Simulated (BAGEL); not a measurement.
**CuSiNH6 (Cu(NH3)(SiH3)): PBE0/def2-SVP (density fitting with qzvpp-jkfit)**

Aim: the energy change on altering one bond length of CuSiNH6 (Cu(NH3)(SiH3)) at PBE0/def2-SVP (density fitting with qzvpp-jkfit), from 2 runs. 

Program for the calculation: BAGEL 1.2.2.

9 further runs of the same task are left out: 2 for a known fault of the program, 5 that didn't finish, 2 set aside as unsound or not needed.

**1. The structure to begin with**

CuSiNH6: 9 atoms, total charge 0, spin state singlet. As SMILES, `[NH3]->[Cu][SiH3]`. The shape comes from GFN2-xTB, which is rough for such elements, and wasn't checked as a minimum.

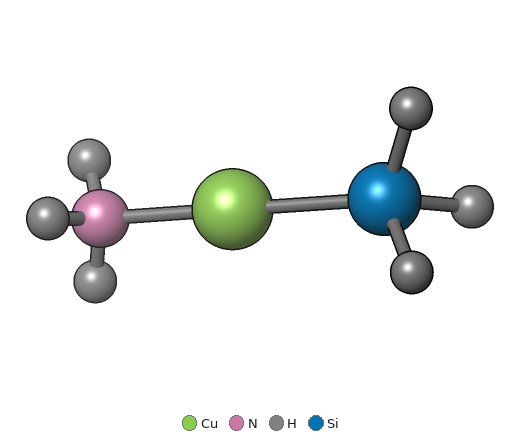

Viewed from a chosen angle; copper green, nitrogen pink, hydrogen grey, silicon blue.

**2. A single-point energy at PBE0/def2-SVP (density fitting with qzvpp-jkfit)**

dft.json reads:

```json
{ "bagel": [

{
  "title": "molecule",
  "basis": "svp",
  "df_basis": "qzvpp-jkfit",
  "angstrom": true,
  "geometry": [
    { "atom": "Cu", "xyz": [       0.004000,      -0.000870,       0.254350 ] },
    { "atom": "N", "xyz": [      -0.000190,      -0.015400,       2.252340 ] },
    { "atom": "H", "xyz": [      -0.944300,      -0.192590,       2.593120 ] },
    { "atom": "H", "xyz": [       0.319430,       0.885810,       2.606190 ] },
    { "atom": "H", "xyz": [       0.621400,      -0.748020,       2.593260 ] },
    { "atom": "Si", "xyz": [       0.001400,       0.015140,      -2.040590 ] },
    { "atom": "H", "xyz": [       1.256790,       0.372290,      -2.753950 ] },
    { "atom": "H", "xyz": [      -0.935020,       0.930500,      -2.747270 ] },
    { "atom": "H", "xyz": [      -0.323500,      -1.246870,      -2.757450 ] }
  ]
},

{
  "title": "ks",
  "xc_func": "pbe0"
},

{
  "title": "print",
  "file": "orbitals.molden",
  "orbitals": true
}

]}
```

Started as:

```
BAGEL_NUM_THREADS=1 BAGEL dft.json > dft.out
```

The log of the run:

```text
* using 1 threads per process

  ===============================================================
  ===============================================================

  *** Geometry ***

  { "atom" : "Cu", "xyz" : [      0.007559,     -0.001644,      0.480652 ] },
  { "atom" : "N", "xyz" : [     -0.000359,     -0.029102,      4.256306 ] },
  { "atom" : "H", "xyz" : [     -1.784468,     -0.363942,      4.900287 ] },
  { "atom" : "H", "xyz" : [      0.603635,      1.673938,      4.924985 ] },
  { "atom" : "H", "xyz" : [      1.174276,     -1.413553,      4.900551 ] },
  { "atom" : "Si", "xyz" : [      0.002646,      0.028610,     -3.856156 ] },
  { "atom" : "H", "xyz" : [      2.374989,      0.703526,     -5.204211 ] },
  { "atom" : "H", "xyz" : [     -1.766932,      1.758390,     -5.191588 ] },
  { "atom" : "H", "xyz" : [     -0.611326,     -2.356243,     -5.210825 ] },

  Number of auxiliary basis functions:      577

  Since a DF basis is specified, we compute 2- and 3-index integrals:
    o Being stored without compression. Storage requirement is 0.040 GB

  Number of basis functions:       93
  Number of electrons      :       56

    * METHOD: MOLECULE                             0.92

  *** Kohn-Sham DFT ***

    * Removing 14732 points whose weight is below 1.00e-10
    * Grid points: 119422

  === Nuclear Repulsion ===
   226.8760680390

       - DIIS with orbital gradients will be used.

  === KS iteration (pbe0 / svp) ===
      0      -1796.96353745          0.07013393           1.14
      1      -1788.42155777          0.17858967           1.15
      2      -1715.51886755          0.10236074           0.91
      3      -1775.02526320          0.11217340           1.07
      4      -1906.60466915          0.15666232           1.15
      5      -1983.45759626          0.05974799           1.15
      6      -1987.39332336          0.01754473           1.15
      7      -1987.55605532          0.00728166           1.15
      8      -1987.56727420          0.00555266           1.14
      9      -1987.55436736          0.00740321           1.25
     10      -1987.58865777          0.00047920           0.94
     11      -1987.58879648          0.00018008           1.02
     12      -1987.58881524          0.00002137           0.99
     13      -1987.58881551          0.00000283           1.10
     14      -1987.58881552          0.00000097           0.94
     15      -1987.58881552          0.00000044           1.66
     16      -1987.58881552          0.00000025           1.22
     17      -1987.58881552          0.00000008           1.08
     18      -1987.58881552          0.00000003           1.29
     19      -1987.58881552          0.00000001           1.30
     20      -1987.58881552          0.00000000           1.11
    * SCF iteration converged.

    * Permanent dipole moment:
           (    0.000692,     0.025323,    -3.507322) a.u.

    * METHOD: KS                                  25.58

    * METHOD: PRINT                                0.02

  ===============================================================
```

Wall time 27 s (1 thread of Intel Xeon at 2.50GHz (Skylake/Cascade Lake), shared host); peak memory 0.55 GiB.

**3. The distorted shape, same level**

job.json reads:

```json
{ "bagel" : [

{
  "title" : "molecule",
  "basis" : "svp",
  "df_basis" : "qzvpp-jkfit",
  "angstrom" : true,
  "geometry" : [
    { "atom" : "Cu", "xyz" : [   -0.623659,   -0.179435,    0.611010 ] },
    { "atom" : "N", "xyz" : [   -0.627849,   -0.193965,    2.609000 ] },
    { "atom" : "H", "xyz" : [   -1.571959,   -0.371155,    2.949780 ] },
    { "atom" : "H", "xyz" : [   -0.308229,    0.707245,    2.962850 ] },
    { "atom" : "H", "xyz" : [   -0.006259,   -0.926585,    2.949920 ] },
    { "atom" : "Si", "xyz" : [   -0.626259,   -0.163425,   -1.683930 ] },
    { "atom" : "H", "xyz" : [    1.256790,    0.372290,   -2.753950 ] },
    { "atom" : "H", "xyz" : [   -1.562679,    0.751935,   -2.390610 ] },
    { "atom" : "H", "xyz" : [   -0.951159,   -1.425435,   -2.400790 ] }
  ]
},
{
  "title" : "ks",
  "xc_func" : "pbe0"
},
{
  "title" : "print",
  "file" : "orbitals.molden",
  "orbitals" : true
}

]}
```

Started as:

```
BAGEL_NUM_THREADS=1 BAGEL job.json > job.out
```

The log of the run:

```text
* using 1 threads per process

  ===============================================================
  ===============================================================

  *** Geometry ***

  { "atom" : "Cu", "xyz" : [     -1.178545,     -0.339083,      1.154642 ] },
  { "atom" : "N", "xyz" : [     -1.186463,     -0.366541,      4.930295 ] },
  { "atom" : "H", "xyz" : [     -2.970572,     -0.701381,      5.574276 ] },
  { "atom" : "H", "xyz" : [     -0.582468,      1.336499,      5.598975 ] },
  { "atom" : "H", "xyz" : [     -0.011828,     -1.750992,      5.574541 ] },
  { "atom" : "Si", "xyz" : [     -1.183458,     -0.308828,     -3.182167 ] },
  { "atom" : "H", "xyz" : [      2.374989,      0.703526,     -5.204211 ] },
  { "atom" : "H", "xyz" : [     -2.953035,      1.420951,     -4.517598 ] },
  { "atom" : "H", "xyz" : [     -1.797430,     -2.693682,     -4.536836 ] },

  Number of auxiliary basis functions:      577

  Since a DF basis is specified, we compute 2- and 3-index integrals:
    o Being stored without compression. Storage requirement is 0.040 GB

  Number of basis functions:       93
  Number of electrons      :       56

    * METHOD: MOLECULE                             0.88

  *** Kohn-Sham DFT ***

    * Removing 14240 points whose weight is below 1.00e-10
    * Grid points: 119914

  === Nuclear Repulsion ===
   224.2880829646

       - DIIS with orbital gradients will be used.

  === KS iteration (pbe0 / svp) ===
      0      -1797.26825430          0.06967219           0.98
      1      -1788.94322594          0.17687757           1.21
      2      -1716.64475439          0.10199737           1.32
      3      -1776.03377237          0.10954882           1.27
      4      -1926.12288497          0.22267066           1.16
      5      -1963.54941315          0.10605892           1.05
      6      -1956.52548754          0.13252270           1.02
      7      -1985.37358078          0.04297158           1.43
      8      -1977.41472731          0.07464700           1.37
      9      -1974.72434409          0.09031953           1.14
     10      -1986.96311807          0.02958035           1.27
     11      -1987.36024710          0.01598121           1.12
     12      -1987.52051940          0.00263732           1.21
     13      -1987.52449130          0.00153786           1.18
     14      -1987.52681590          0.00038695           1.27
     15      -1987.52693476          0.00010811           1.33
     16      -1987.52694399          0.00002927           1.24
     17      -1987.52694457          0.00001308           1.21
     18      -1987.52694468          0.00000557           1.29
     19      -1987.52694469          0.00000346           1.45
     20      -1987.52694470          0.00000118           1.46
     21      -1987.52694470          0.00000049           1.44
     22      -1987.52694470          0.00000012           1.31
     23      -1987.52694470          0.00000006           1.43
     24      -1987.52694470          0.00000003           1.28
     25      -1987.52694470          0.00000001           1.29
    * SCF iteration converged.

    * Permanent dipole moment:
           (    0.569798,     0.187649,    -3.905038) a.u.

    * METHOD: KS                                  34.50

    * METHOD: PRINT                                0.02

  ===============================================================
```

Wall time 36 s (1 thread of Intel Xeon at 2.50GHz (Skylake/Cascade Lake), shared host); peak memory 0.55 GiB.

**4. What came out**

Level: PBE0/def2-SVP (density fitting with qzvpp-jkfit).

| quantity | value |
| --- | --- |
| first shape: total energy | -1987.58882 Eh |
| first shape: dipole moment | 8.91 D |
| first shape: HOMO energy | -5.85 eV |
| first shape: LUMO energy | -0.44 eV |
| first shape: HOMO–LUMO gap | 5.41 eV |
| distorted shape: total energy | -1987.52694 Eh |
| distorted shape: dipole moment | 10.04 D |
| distorted shape: HOMO energy | -5.85 eV |
| distorted shape: LUMO energy | -0.71 eV |
| distorted shape: HOMO–LUMO gap | 5.13 eV |
| energy change with the Si6–H7 bond stretched from 1.487 to 2.231 Å | 1.684 eV |

With the Si6–H7 bond stretched from 1.487 to 2.231 Å the energy rises by 1.68 eV (162 kJ/mol). The first shape isn't relaxed at this level, so the change isn't measured from a minimum.
